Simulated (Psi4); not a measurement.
# C3HN (SMILES C#CC#N): CAM-B3LYP/def2-QZVPP (density fitting, sweep point 12)

What is the energy change on altering one bond length of C3HN at CAM-B3LYP/def2-QZVPP (density fitting, sweep point 12)? 

The calculation is run with Psi4 1.11.

**1. Starting point**

The species is C3HN (5 atoms), meant as a singlet with charge 0. SMILES: `C#CC#N`. The shape is that of a PBE0-D4/def2-TZVP optimisation.

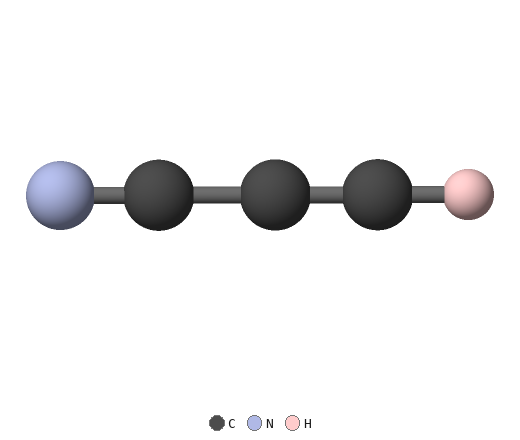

The structure, seen from a chosen angle (carbon dark grey, nitrogen light blue, hydrogen pink).

**2. The energy at CAM-B3LYP/def2-QZVPP (density fitting, sweep point 12)**

Input file calc.in:

```
memory 1.6 GB

molecule {
  0 1
  C     -0.137800     1.253000     0.148800
  C     -0.000300     0.068900     0.002100
  C      0.157500    -1.280600    -0.165000
  N      0.291100    -2.418400    -0.305600
  H     -0.260600     2.303500     0.278300
  symmetry c1
}

set {
  puream               true
  scf_type             df
  dft_radial_points    99
  dft_spherical_points 590
}

energy_value = energy('cam-b3lyp/def2-QZVPP')
```

Command:

```sh
$ psi4 -n 1 calc.in calc.out
```

calc.out:

```text
[...]
  Running in c1 symmetry.
[...]
  Nuclear repulsion =   77.250015080974137
[...]
  Multiplicity = 1
[...]
  Nalpha       = 13
  Nbeta        = 13
[...]
    Number of basis functions: 258
[...]
   @DF-RKS iter   1:  -169.39147055914901   -8.87151e-01   2.45093e-03 ADIIS/DIIS
[...]
   @DF-RKS iter   8:  -169.55903376401153   -4.18876e-07   2.56490e-07 DIIS
[...]
    Orbital Energies [Eh]
    ---------------------
    Doubly Occupied:
       1A    -14.423796     2A    -10.324282     3A    -10.315243
       4A    -10.311109     5A     -1.020728     6A     -0.901245
       7A     -0.764471     8A     -0.637966     9A     -0.482693
      10A     -0.482693    11A     -0.466615    12A     -0.381038
      13A     -0.381038
[...]
  @DF-RKS Final Energy:  -169.55903376401153
   => Energetics <=
    Nuclear Repulsion Energy =             77.2500150809741370
    One-Electron Energy =                -380.1526517217739638
    Two-Electron Energy =                 150.3923765465457905
    DFT Exchange-Correlation Energy =     -17.0487736697575087
    Empirical Dispersion Energy =           0.0000000000000000
    VV10 Nonlocal Energy =                  0.0000000000000000
    Total Energy =                       -169.5590337640115308
[...]
 Multipole Moments:
 ------------------------------------------------------------------------------------
     Multipole            Electronic (a.u.)      Nuclear  (a.u.)        Total (a.u.)
 ------------------------------------------------------------------------------------
 L = 1.  Multiply by 2.5417464519 to convert [e a0] to [Debye]
 Dipole X            :          0.1406604           -0.3192847           -0.1786244
 Dipole Y            :         -1.2090643            2.7353105            1.5262462
 Dipole Z            :         -0.1495470            0.3381480            0.1886010
 Magnitude           :                                                    1.5481939
[...]
```

Wall time 29 s (1 thread of Intel Xeon 6975P-C (Granite Rapids), shared host); peak memory 1.2 GiB.

**3. The distorted shape**

Input file calc.inp:

```
memory 1600 mb

molecule {
  C     -0.247801     2.200291     0.266161
  C     -0.000300     0.068900     0.002100
  C      0.157500    -1.280600    -0.165000
  N      0.291100    -2.418400    -0.305600
  H     -0.370601     3.250791     0.395661
  units angstrom
  symmetry c1
}

set basis def2-QZVPP
set reference rks
set puream true
set scf_type df
set dft_radial_points 99
set dft_spherical_points 590

energy('cam-b3lyp')
print_variables()
```

Command:

```sh
$ psi4 calc.inp calc.out -n 1
```

calc.out:

```text
[...]
  Running in c1 symmetry.
[...]
  Nuclear repulsion =   66.230457530256913
[...]
  Multiplicity = 1
[...]
  Nalpha       = 13
  Nbeta        = 13
[...]
    Number of basis functions: 258
[...]
   @DF-RKS iter   1:  -168.16143109348499   -2.99178e-01   4.54875e-03 ADIIS/DIIS
[...]
   @DF-RKS iter  13:  -169.10788777319982   -2.73883e-07   6.89908e-07 DIIS
[...]
    Orbital Energies [Eh]
    ---------------------
    Doubly Occupied:
       1A    -14.439869     2A    -10.439652     3A    -10.431853
       4A    -10.343940     5A     -1.037161     6A     -0.847972
       7A     -0.769480     8A     -0.537239     9A     -0.481374
      10A     -0.481290    11A     -0.477500    12A     -0.309686
      13A     -0.309604
[...]
  @DF-RKS Final Energy:  -169.10788777319982
   => Energetics <=
    Nuclear Repulsion Energy =             66.2304575302569134
    One-Electron Energy =                -357.4005506042317393
    Two-Electron Energy =                 138.7798427074839651
    DFT Exchange-Correlation Energy =     -16.7176374067089561
    Empirical Dispersion Energy =           0.0000000000000000
    VV10 Nonlocal Energy =                  0.0000000000000000
    Total Energy =                       -169.1078877731998205
[...]
 Multipole Moments:
 ------------------------------------------------------------------------------------
     Multipole            Electronic (a.u.)      Nuclear  (a.u.)        Total (a.u.)
 ------------------------------------------------------------------------------------
 L = 1.  Multiply by 2.5417464519 to convert [e a0] to [Debye]
 Dipole X            :          0.2108915           -0.3961924           -0.1853009
 Dipole Y            :         -1.8099776            3.3976133            1.5876358
 Dipole Z            :         -0.2238458            0.4202014            0.1963556
 Magnitude           :                                                    1.6104283
[...]
```

Wall time 37 s (1 thread of Intel Xeon 6975P-C (Granite Rapids), shared host); peak memory 1.1 GiB.

**4. What came out**

At CAM-B3LYP/def2-QZVPP (density fitting, sweep point 12):

| quantity | value |
| --- | --- |
| first shape: total energy | -169.55903 Eh |
| first shape: dipole moment | 3.94 D |
| first shape: HOMO energy | -10.37 eV |
| first shape: LUMO energy | -0.52 eV |
| first shape: HOMO–LUMO gap | 9.84 eV |
| distorted shape: total energy | -169.10789 Eh |
| distorted shape: dipole moment | 4.09 D |
| distorted shape: HOMO energy | -8.42 eV |
| distorted shape: LUMO energy | -4.08 eV |
| distorted shape: HOMO–LUMO gap | 4.34 eV |
| energy change with the C1–C2 bond stretched from 1.201 to 2.162 Å | 12.276 eV |

**Reading.** With the C1–C2 bond stretched from 1.201 to 2.162 Å the energy rises by 12.28 eV (1184 kJ/mol). The first shape isn't relaxed at this level, so the change isn't measured from a minimum. A restricted reference can't describe the breaking bond well at this length.
